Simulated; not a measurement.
**Geometry relaxation of C₂H₈FNSSi**

C₂H₈FNSSi, computed with RKS PBE0-D4/def2-SVP.

It belongs to a series of runs on one base structure; here: end point A relaxed.

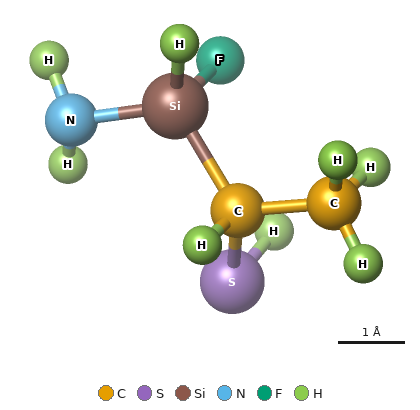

Fig. 1: The starting structure (ball-and-stick view, seen at a tilt).

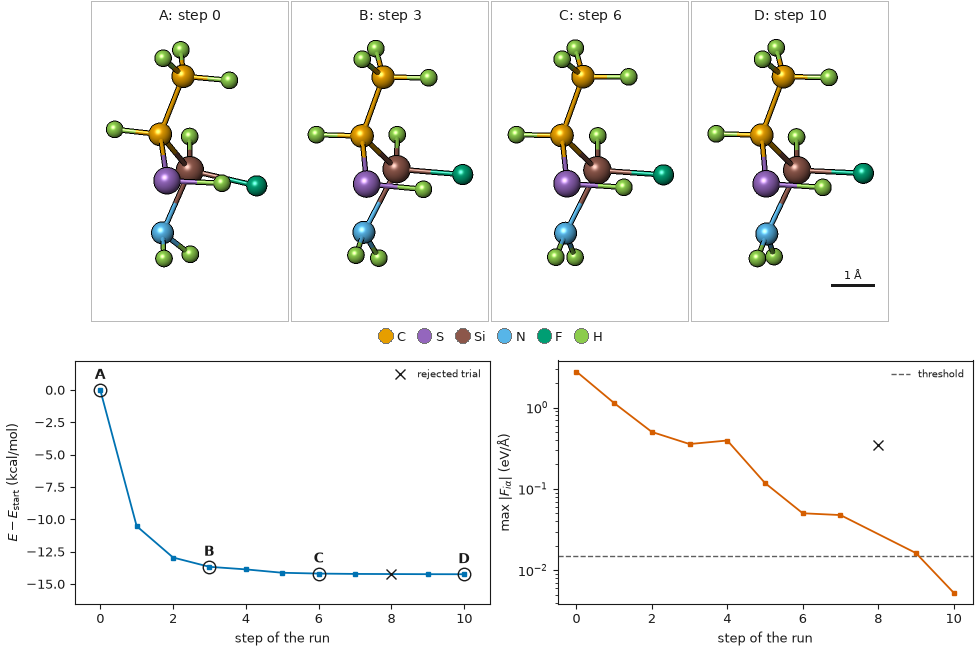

Fig. 2: Frames of the relaxation (ball-and-stick view, seen at an oblique angle) above the curves, on which the letters mark them (the first geometry is step 0 here and step 1 in the log).

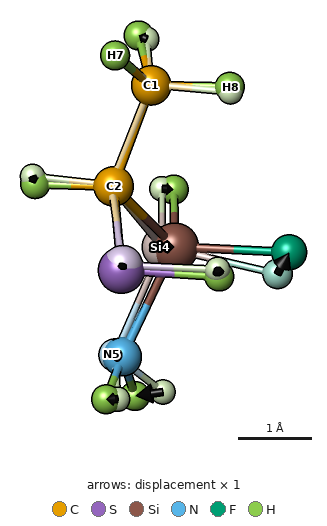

Fig. 3: Start (faint) and end (solid) with the displacements as black arrows, at true length (ball-and-stick view, seen at an oblique angle). The two geometries are laid on each other by the best rigid fit. Over 10 geometry steps the energy falls by 14.2 kcal/mol. Largest force component: 2.8 eV/Å at the start, 0.0053 eV/Å at the end. The line search rejected the trial step at point 8 (counted from 0) and went back. The largest move after the best rigid fit is that of H13, 0.40 Å. By element the largest moves are H 0.40 Å, F 0.36 Å, Si 0.18 Å, N 0.15 Å, S 0.09 Å, C 0.04 Å. Among the contacts that change: C1–H7 1.046 → 1.101 Å, Si4–H12 1.434 → 1.488 Å, N5–H13 1.065 → 1.012 Å, Si4–N5 1.659 → 1.703 Å. Among the angles that change: Si4–N5–H13 108.0° → 122.4°, N5–Si4–F6 102.6° → 114.3°, H13–N5–H14 102.0° → 112.6°. (Atoms are counted from 1 in the order of the input.)

The input that produced these results follows, with the program's output.

### Input
```yaml
crystal:
  periodic: [false, false, false]
  atoms:
    - { symbol: C, position_ang: [-0.0134, -1.743, -0.9455] }
    - { symbol: C, position_ang: [0.3713, -0.7365, 0.1431] }
    - { symbol: S, position_ang: [-0.6254, -1.0917, 1.652] }
    - { symbol: Si, position_ang: [0.2675, 1.095, -0.276] }
    - { symbol: "N", position_ang: [0.7094, 2.1169, 0.9542] }
    - { symbol: F, position_ang: [-1.3623, 1.4346, -0.4656] }
    - { symbol: H, position_ang: [0.1181, -2.7386, -0.652] }
    - { symbol: H, position_ang: [-1.0794, -1.555, -1.232] }
    - { symbol: H, position_ang: [0.5288, -1.5199, -1.8275] }
    - { symbol: H, position_ang: [1.428, -0.9307, 0.405] }
    - { symbol: H, position_ang: [-1.8116, -0.7847, 1.1874] }
    - { symbol: H, position_ang: [0.9463, 1.4688, -1.4822] }
    - { symbol: H, position_ang: [0.3261, 3.085, 0.7309] }
    - { symbol: H, position_ang: [0.1836, 1.8706, 1.8371] }
basis:
  gaussian: { orbitals: def2-SVP }
hamiltonian:
  xc: pbe0
  dispersion: d4
relax:
  f_tol: 0.015
  max_steps: 40
```

Run as:
```bash
dft run input.yaml --threads 2 --pin off --max-ram 3072MiB --backend cpu --events-out ev --progress --plain --runs-dir out
```

### Output
```
The last accepted step is kept in [file] (removed where the run ends without a failure and the disk answers)
Engine: dft, aarch64-unknown-linux-gnu
Functional definition: PBE0
  parameter a = 0.25
  parameter kappa = 0.804
  parameter beta = 0.06672455060314922
  exchange = (1 - a)*pbe_x(kappa = kappa, mu = beta*pi^2/3) + a*exact_x
  correlation = pbe_c(beta = beta)
1412 factors; integrals over basis functions are off by at most 4.1e-4 eV
mean field evaluation 1: about -25092.7240 eV, gradient 6.6e1 eV
mean field evaluation 2: about -25087.2265 eV, gradient 8.1e1 eV
mean field evaluation 4: about -25101.7623 eV, gradient 2.6e0 eV
mean field evaluation 8: about -25101.8013 eV, gradient 1.8e-1 eV
mean field evaluation 16: about -25101.8013 eV, gradient 1.1e-5 eV
mean field -25101.80134347 eV, -922.4741847603 hartree, gradient 1.1e-5 eV, S^2 0.000000; 0 other end points of the search recorded, 0 dependent functions left out
the calculation of the forces begins
reference -25101.80137193 eV, -922.4741858063 hartree; 33, 33 occupied and 99, 99 virtual orbitals, 1412 factors
relax step   1: F+E_penalty+E_count = -25102.10870460 eV  Δ(F+E_penalty+E_count) = +0.000e0 eV  max|allowed force component| = 2.770e0 eV/Å  Δτ_max = 0.0000 Å  (27 SCF iters, accepted)
these checks for a lower state are left out or cut short: starts, cluster_reference, orbital_swaps, neighbouring_geometries, increment
1412 factors; integrals over basis functions are off by at most 4.1e-4 eV
mean field -25102.25593327 eV, -922.4908906275 hartree, gradient 7.1e-6 eV, S^2 0.000000; 0 other end points of the search recorded, 0 dependent functions left out
[... from here on the field's lines of each further geometry are left out, up to the last ...]
relax step   2: F+E_penalty+E_count = -25102.56508022 eV  Δ(F+E_penalty+E_count) = -4.564e-1 eV  max|allowed force component| = 1.137e0 eV/Å  Δτ_max = 0.1947 Å  (30 SCF iters, accepted)
relax step   3: F+E_penalty+E_count = -25102.67029781 eV  Δ(F+E_penalty+E_count) = -1.052e-1 eV  max|allowed force component| = 5.018e-1 eV/Å  Δτ_max = 0.1037 Å  (28 SCF iters, accepted)
relax step   4: F+E_penalty+E_count = -25102.70148485 eV  Δ(F+E_penalty+E_count) = -3.119e-2 eV  max|allowed force component| = 3.564e-1 eV/Å  Δτ_max = 0.1262 Å  (29 SCF iters, accepted)
relax step   5: F+E_penalty+E_count = -25102.71008631 eV  Δ(F+E_penalty+E_count) = -8.601e-3 eV  max|allowed force component| = 3.939e-1 eV/Å  Δτ_max = 0.2000 Å  (29 SCF iters, accepted)
relax step   6: F+E_penalty+E_count = -25102.72138885 eV  Δ(F+E_penalty+E_count) = -1.130e-2 eV  max|allowed force component| = 1.183e-1 eV/Å  Δτ_max = 0.1308 Å  (28 SCF iters, accepted)
relax step   7: F+E_penalty+E_count = -25102.72415630 eV  Δ(F+E_penalty+E_count) = -2.767e-3 eV  max|allowed force component| = 5.028e-2 eV/Å  Δτ_max = 0.0304 Å  (29 SCF iters, accepted)
relax step   8: F+E_penalty+E_count = -25102.72529322 eV  Δ(F+E_penalty+E_count) = -1.137e-3 eV  max|allowed force component| = 4.778e-2 eV/Å  Δτ_max = 0.0359 Å  (28 SCF iters, accepted)
relax step   9: F+E_penalty+E_count = -25102.72419149 eV  Δ(F+E_penalty+E_count) = +1.102e-3 eV  max|allowed force component| = 3.505e-1 eV/Å  Δτ_max = 0.0358 Å  (28 SCF iters, rejected (line search))
relax step  10: F+E_penalty+E_count = -25102.72615808 eV  Δ(F+E_penalty+E_count) = -8.649e-4 eV  max|allowed force component| = 1.632e-2 eV/Å  Δτ_max = 0.0179 Å  (28 SCF iters, accepted)
the calculation of the forces begins
reference -25102.41626012 eV, -922.4967825304 hartree; 33, 33 occupied and 99, 99 virtual orbitals, 1412 factors
relax step  11: F+E_penalty+E_count = -25102.72635142 eV  Δ(F+E_penalty+E_count) = -1.933e-4 eV  max|allowed force component| = 5.320e-3 eV/Å  Δτ_max = 0.0127 Å  (28 SCF iters, accepted)
1412 factors; integrals over basis functions are off by at most 4.1e-4 eV
mean field evaluation 96: about -25102.4154 eV, gradient 6.3e-1 eV
mean field -25102.41623139 eV, -922.4967814746 hartree, gradient 1.0e-5 eV, S^2 0.000000; 1 other end points of the search recorded, 0 dependent functions left out
the calculation of the forces begins
reference -25102.41626012 eV, -922.4967825304 hartree; 33, 33 occupied and 99, 99 virtual orbitals, 1412 factors
Total energy: -25102.72638015 eV, -922.5081792316 hartree
Atom 0 at    -0.002420    -1.704915    -0.962393 Å, force     0.000297    -0.001318    -0.000273 eV/Å
Atom 1 at     0.338239    -0.713815     0.140351 Å, force    -0.002400    -0.000419     0.000241 eV/Å
Atom 2 at    -0.601564    -1.014141     1.690128 Å, force     0.001151     0.001932    -0.002440 eV/Å
Atom 3 at     0.091717     1.092380    -0.319052 Å, force     0.003830    -0.004738     0.005320 eV/Å
Atom 4 at     0.565157     2.075378     0.988793 Å, force    -0.003073    -0.000594    -0.002803 eV/Å
Atom 5 at    -1.503845     1.188737    -0.692033 Å, force    -0.000451    -0.000325    -0.002674 eV/Å
Atom 6 at     0.115825    -2.743055    -0.616552 Å, force     0.000470    -0.000246    -0.000792 eV/Å
Atom 7 at    -1.042552    -1.575737    -1.299944 Å, force     0.000527    -0.000160     0.001656 eV/Å
Atom 8 at     0.652425    -1.554424    -1.836886 Å, force    -0.001091     0.002055    -0.000447 eV/Å
Atom 9 at     1.388191    -0.834961     0.457312 Å, force     0.000313     0.002641    -0.000329 eV/Å
Atom 10 at    -1.807046    -0.644331     1.200529 Å, force    -0.000781     0.000643    -0.000949 eV/Å
Atom 11 at     0.810200     1.525959    -1.547847 Å, force    -0.002177    -0.001293     0.000700 eV/Å
Atom 12 at     0.684832     3.076715     0.898860 Å, force     0.001534    -0.000099     0.002340 eV/Å
Atom 13 at     0.297842     1.797009     1.927632 Å, force     0.001852     0.001920     0.000450 eV/Å
Dipole moment:     0.212993     0.145343     0.019876 e Å
```

### Trajectory as extended XYZ (Å, eV, eV/Å), 11 frames, from step=1 to step=11
```
14
Properties=species:S:1:pos:R:3:forces:R:3 step=1 energy=-25102.10870
C    -0.0134   -1.7430   -0.9455   -1.7444   2.7702   0.0741
C     0.3713   -0.7365    0.1431   -0.1831  -0.5593  -0.0248
S    -0.6254   -1.0917    1.6520    1.5131  -0.1267   0.8345
Si    0.2675    1.0950   -0.2760   -2.4025  -1.0092  -0.5002
N     0.7094    2.1169    0.9542   -0.8292   2.4092   2.5946
F    -1.3623    1.4346   -0.4656    0.6150  -0.5621  -0.4657
H     0.1181   -2.7386   -0.6520    0.2569  -1.8963   0.6272
H    -1.0794   -1.5550   -1.2320    0.4405  -0.3843   0.2265
H     0.5288   -1.5199   -1.8275    1.0359   0.0441  -1.3853
H     1.4280   -0.9307    0.4050   -0.1089   0.0328   0.3998
H    -1.8116   -0.7847    1.1874   -0.9642   0.3932  -0.6714
H     0.9463    1.4688   -1.4822    0.4767   0.1546  -1.0177
H     0.3261    3.0850    0.7309    0.9435  -1.3874   0.2992
H     0.1836    1.8706    1.8371    0.9509   0.1212  -0.9910
14
Properties=species:S:1:pos:R:3:forces:R:3 step=2 energy=-25102.56508
C    -0.0126   -1.7043   -0.9827   -0.5795   0.7192   0.3431
C     0.3542   -0.7481    0.1554    0.2432  -0.0304   0.0250
S    -0.5751   -1.0230    1.7203    0.1924  -0.1043  -0.2077
Si    0.1923    1.0703   -0.2847   -1.1366  -0.3901  -0.3609
N     0.6718    2.0782    0.9875   -0.5015   1.0809   0.8923
F    -1.4324    1.3312   -0.5659    0.6793  -0.3323  -0.1092
H     0.1171   -2.7337   -0.6680    0.0607  -0.5509   0.0391
H    -1.0677   -1.5561   -1.2855    0.1616  -0.0908   0.1082
H     0.5911   -1.5013   -1.8709    0.2943  -0.0201  -0.1899
H     1.4015   -0.9202    0.4700   -0.0482   0.0583  -0.1028
H    -1.7406   -0.6044    1.2067   -0.3689   0.0746   0.0173
H     0.9015    1.4147   -1.5271    0.0947   0.1050  -0.2752
H     0.3740    3.0523    0.8003    0.4815  -0.5130   0.1793
H     0.2119    1.8153    1.8737    0.4269  -0.0062  -0.3585
14
Properties=species:S:1:pos:R:3:forces:R:3 step=3 energy=-25102.67030
C    -0.0124   -1.6943   -0.9747    0.2337  -0.0752   0.0137
C     0.3597   -0.7312    0.1476   -0.1398  -0.0062   0.0380
S    -0.5948   -1.0259    1.6929   -0.0625   0.0316  -0.0209
Si    0.1588    1.0794   -0.3023   -0.4479   0.0278  -0.1181
N     0.6617    2.0834    0.9996   -0.3398   0.0260  -0.1617
F    -1.4586    1.2544   -0.6304    0.5018  -0.0928   0.0455
H     0.1036   -2.7430   -0.6474   -0.0047   0.1248  -0.0755
H    -1.0567   -1.5537   -1.2909   -0.0129   0.0397  -0.0026
H     0.6357   -1.5248   -1.8579   -0.1227  -0.0660   0.1372
H     1.4082   -0.8814    0.4636   -0.0634  -0.0225  -0.0169
H    -1.7964   -0.5877    1.2334    0.1767  -0.0434  -0.0199
H     0.8645    1.4402   -1.5665   -0.0492   0.0550   0.1004
H     0.4311    3.0654    0.8621    0.2099   0.0634   0.0770
H     0.2826    1.7900    1.8998    0.1208  -0.0622   0.0036
14
Properties=species:S:1:pos:R:3:forces:R:3 step=4 energy=-25102.70149
C     0.0048   -1.6908   -0.9554    0.0099  -0.1437  -0.0703
C     0.3266   -0.7016    0.1537    0.2279  -0.3564   0.0043
S    -0.6162   -1.0166    1.6966   -0.1189   0.1366  -0.1346
Si    0.1144    1.0872   -0.3426    0.0214   0.2168   0.2598
N     0.6426    2.0489    0.9768   -0.2534   0.2393  -0.1357
F    -1.4882    1.2156   -0.6695   -0.0345   0.0486  -0.0462
H     0.1274   -2.7355   -0.6200   -0.0017   0.1207  -0.0162
H    -1.0348   -1.5669   -1.2930   -0.0365  -0.0135  -0.0499
H     0.6640   -1.5284   -1.8289   -0.0711  -0.0127   0.0874
H     1.3707   -0.8389    0.4814    0.0523   0.0550  -0.0149
H    -1.8073   -0.5849    1.2132    0.0434  -0.0507   0.0692
H     0.8055    1.4978   -1.5980   -0.0220  -0.0452   0.0728
H     0.5415    3.0610    0.9231    0.1296  -0.1331  -0.0166
H     0.3358    1.7237    1.8915    0.0535  -0.0617  -0.0091
14
Properties=species:S:1:pos:R:3:forces:R:3 step=5 energy=-25102.71009
C     0.0209   -1.6921   -0.9581   -0.0235   0.0738  -0.0137
C     0.3100   -0.7088    0.1687   -0.0620   0.1736  -0.1555
S    -0.6542   -1.0543    1.6846   -0.1258   0.0221   0.0701
Si    0.0449    1.1028   -0.3054    0.2593  -0.2769  -0.2264
N     0.6131    2.0923    0.9521   -0.0528   0.1110   0.3939
F    -1.5528    1.2281   -0.6442   -0.0369  -0.0062   0.0652
H     0.1147   -2.7319   -0.6117    0.0183  -0.0227  -0.0176
H    -1.0005   -1.5535   -1.3488    0.0047  -0.0263   0.0441
H     0.7134   -1.5344   -1.8018    0.0215  -0.0201   0.0230
H     1.3552   -0.8052    0.5104   -0.0111   0.0021  -0.0284
H    -1.8682   -0.7520    1.1622    0.0822   0.0123   0.0347
H     0.7415    1.4747   -1.5683   -0.0526   0.0312  -0.0058
H     0.7335    3.0969    0.8799   -0.0244  -0.1001  -0.0858
H     0.4155    1.8080    1.9094    0.0031   0.0262  -0.0977
14
Properties=species:S:1:pos:R:3:forces:R:3 step=6 energy=-25102.72139
C     0.0077   -1.7017   -0.9624   -0.0150  -0.0080   0.0050
C     0.3296   -0.7125    0.1496    0.0231   0.0031  -0.0642
S    -0.6249   -1.0130    1.6866   -0.0637  -0.0018   0.0077
Si    0.0913    1.0914   -0.3202    0.0697   0.0144   0.0088
N     0.6170    2.0700    0.9775   -0.1183   0.0817   0.0677
F    -1.5086    1.2140   -0.6597   -0.0392   0.0087   0.0035
H     0.1242   -2.7410   -0.6182    0.0019   0.0147  -0.0064
H    -1.0291   -1.5766   -1.3147    0.0280   0.0014   0.0143
H     0.6745   -1.5458   -1.8280   -0.0185  -0.0022   0.0286
H     1.3773   -0.8287    0.4764   -0.0087  -0.0088   0.0025
H    -1.8273   -0.6313    1.1919    0.0632  -0.0110   0.0132
H     0.7828    1.4918   -1.5758    0.0022   0.0167   0.0224
H     0.6245    3.0832    0.9140    0.0472  -0.0745  -0.0642
H     0.3479    1.7709    1.9120    0.0279  -0.0343  -0.0389
14
Properties=species:S:1:pos:R:3:forces:R:3 step=7 energy=-25102.72416
C     0.0076   -1.7039   -0.9607   -0.0234   0.0285   0.0041
C     0.3289   -0.7115    0.1478    0.0215  -0.0071  -0.0503
S    -0.6243   -1.0173    1.6846   -0.0230   0.0078   0.0236
Si    0.0862    1.0935   -0.3204    0.0481  -0.0124   0.0070
N     0.6014    2.0707    0.9788   -0.0477   0.0181   0.0076
F    -1.5132    1.2113   -0.6643   -0.0366  -0.0029   0.0009
H     0.1265   -2.7417   -0.6154    0.0029  -0.0107   0.0071
H    -1.0293   -1.5798   -1.3118    0.0149  -0.0043   0.0072
H     0.6729   -1.5478   -1.8258    0.0043  -0.0010  -0.0124
H     1.3767   -0.8262    0.4745   -0.0002  -0.0013  -0.0010
H    -1.8230   -0.6351    1.1870    0.0032  -0.0008   0.0078
H     0.7803    1.5036   -1.5704    0.0105   0.0113   0.0062
H     0.6546    3.0798    0.9104    0.0264   0.0098  -0.0488
H     0.3417    1.7752    1.9145   -0.0010  -0.0350   0.0408
14
Properties=species:S:1:pos:R:3:forces:R:3 step=8 energy=-25102.72529
C     0.0006   -1.7032   -0.9614   -0.0478   0.0292   0.0183
C     0.3437   -0.7140    0.1427    0.0154   0.0279  -0.0284
S    -0.6002   -1.0099    1.6892   -0.0188  -0.0056   0.0034
Si    0.0909    1.0914   -0.3196    0.0271  -0.0331   0.0117
N     0.5739    2.0726    0.9876   -0.0297  -0.0218  -0.0337
F    -1.5067    1.1827   -0.6850   -0.0128   0.0081   0.0096
H     0.0925   -2.7422   -0.6104   -0.0014  -0.0010  -0.0041
H    -1.0336   -1.5487   -1.3093    0.0247  -0.0412  -0.0040
H     0.6676   -1.5691   -1.8289    0.0071   0.0106  -0.0049
H     1.3934   -0.8320    0.4603    0.0081  -0.0113   0.0028
H    -1.8012   -0.6349    1.1917   -0.0018  -0.0045   0.0155
H     0.7952    1.5197   -1.5571    0.0157   0.0155  -0.0034
H     0.6597    3.0778    0.9054    0.0112   0.0192   0.0033
H     0.3112    1.7805    1.9237    0.0029   0.0079   0.0139
14
Properties=species:S:1:pos:R:3:forces:R:3 step=9 energy=-25102.72419 accepted=F
C     0.0008   -1.7060   -0.9611   -0.0163   0.0096   0.0019
C     0.3366   -0.7127    0.1410   -0.0265  -0.0016  -0.0253
S    -0.6086   -1.0151    1.6861    0.0413  -0.0026   0.0398
Si    0.0875    1.0930   -0.3213   -0.0120  -0.0045   0.0125
N     0.5646    2.0736    0.9856    0.0181   0.2829   0.1589
F    -1.5095    1.1877   -0.6876   -0.0097  -0.0037  -0.0054
H     0.1166   -2.7430   -0.6130    0.0075  -0.0193   0.0084
H    -1.0376   -1.5788   -1.3056    0.0081   0.0088   0.0087
H     0.6607   -1.5569   -1.8307    0.0162   0.0013  -0.0359
H     1.3858   -0.8311    0.4604    0.0051  -0.0011   0.0063
H    -1.8107   -0.6389    1.1974   -0.0337   0.0124  -0.0227
H     0.7972    1.5316   -1.5524    0.0117  -0.0091  -0.0113
H     0.6950    3.0817    0.9010   -0.0561  -0.3505   0.0382
H     0.3088    1.7857    1.9293    0.0465   0.0774  -0.1741
14
Properties=species:S:1:pos:R:3:forces:R:3 step=10 energy=-25102.72616
C    -0.0008   -1.7045   -0.9622   -0.0145   0.0076   0.0081
C     0.3402   -0.7139    0.1409    0.0129   0.0099  -0.0007
S    -0.6023   -1.0112    1.6892   -0.0019  -0.0050   0.0005
Si    0.0908    1.0918   -0.3192    0.0064  -0.0128   0.0004
N     0.5672    2.0743    0.9883   -0.0073  -0.0045  -0.0163
F    -1.5059    1.1840   -0.6893   -0.0017   0.0062   0.0043
H     0.1062   -2.7430   -0.6139    0.0012  -0.0003  -0.0013
H    -1.0382   -1.5654   -1.3052    0.0072  -0.0126  -0.0010
H     0.6602   -1.5608   -1.8329    0.0014   0.0044  -0.0047
H     1.3901   -0.8338    0.4591   -0.0061  -0.0030  -0.0024
H    -1.8053   -0.6376    1.1965   -0.0033  -0.0003   0.0033
H     0.8022    1.5241   -1.5526    0.0035   0.0047   0.0065
H     0.6745    3.0773    0.9028    0.0057   0.0075  -0.0021
H     0.3080    1.7894    1.9274   -0.0036  -0.0017   0.0056
14
Properties=species:S:1:pos:R:3:forces:R:3 step=11 energy=-25102.72635
C    -0.0024   -1.7049   -0.9624    0.0003  -0.0013  -0.0003
C     0.3382   -0.7138    0.1404   -0.0024  -0.0004   0.0002
S    -0.6016   -1.0141    1.6901    0.0012   0.0019  -0.0024
Si    0.0917    1.0924   -0.3191    0.0038  -0.0047   0.0053
N     0.5652    2.0754    0.9888   -0.0031  -0.0006  -0.0028
F    -1.5038    1.1887   -0.6920   -0.0005  -0.0003  -0.0027
H     0.1158   -2.7431   -0.6166    0.0005  -0.0002  -0.0008
H    -1.0426   -1.5757   -1.2999    0.0005  -0.0002   0.0017
H     0.6524   -1.5544   -1.8369   -0.0011   0.0021  -0.0004
H     1.3882   -0.8350    0.4573    0.0003   0.0026  -0.0003
H    -1.8070   -0.6443    1.2005   -0.0008   0.0006  -0.0009
H     0.8102    1.5260   -1.5478   -0.0022  -0.0013   0.0007
H     0.6848    3.0767    0.8989    0.0015  -0.0001   0.0023
H     0.2978    1.7970    1.9276    0.0019   0.0019   0.0004
```

### Summary

- outcome: converged
- total energy: −25102.7264 eV
- mean-field energy: −25102.4163 eV
- largest force (length of the vector) at the end: 0.008 eV/Å
- hardware: 2 threads of Arm Neoverse V1, 24 GiB of memory available, shared host
- wall time: 66 s (CPU time 2.2 min)
- peak memory: 0.34 GiB
